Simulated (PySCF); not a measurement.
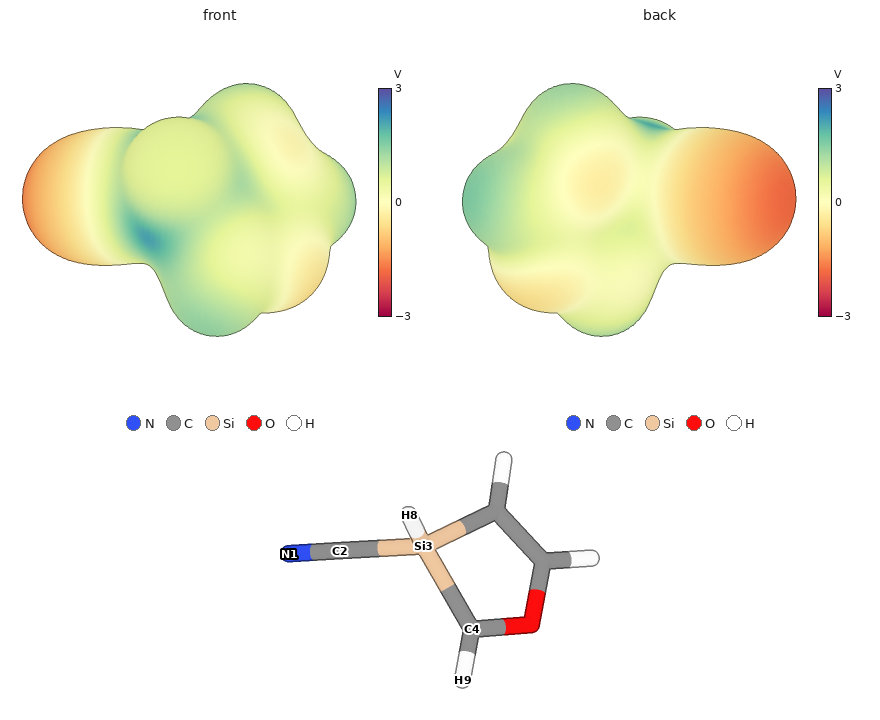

Figure. C₄H₄NOSi (doublet). The electrostatic potential painted on the density surface at 0.002 e/bohr³, seen from the front and from behind; the colour scale runs from red (negative) to blue (positive). The bare structure is drawn below in the same view.

Geometry: GFN2-xTB.

The calculation used UKS B3LYP, pcH-1 on C H N O Si, non-relativistic, mean-field spin-orbit, GIAO (PySCF 2.14.0, density-fitted response routines).

```xyz
11

N    -2.9542    1.5744   -0.7444
C    -2.1356    0.9703   -0.2182
Si   -0.7805   -0.0146    0.6245
C    -0.1020   -1.3599   -0.4650
O     1.1767   -1.1509   -0.7940
C     1.6892   -0.0071   -0.2890
C     0.9070    0.7815    0.4673
H    -1.2848   -0.3779    1.9525
H    -0.5054   -2.2676   -0.8775
H     2.7187    0.1556   -0.5662
H     1.2764    1.6987    0.8840
```

Describe the electrostatic potential map.

Answer. The most negative region (about −1.8 V) lies over N1, the most positive (about +2.0 V) over Si3. N1 is a likely acceptor of a hydrogen bond.

Time and hardware: the PySCF run behind this (11 atoms in its input) took 46 s of wall time on one thread of Arm Neoverse V1, with a peak memory of 0.86 GiB. The host was shared, so the time is rough.
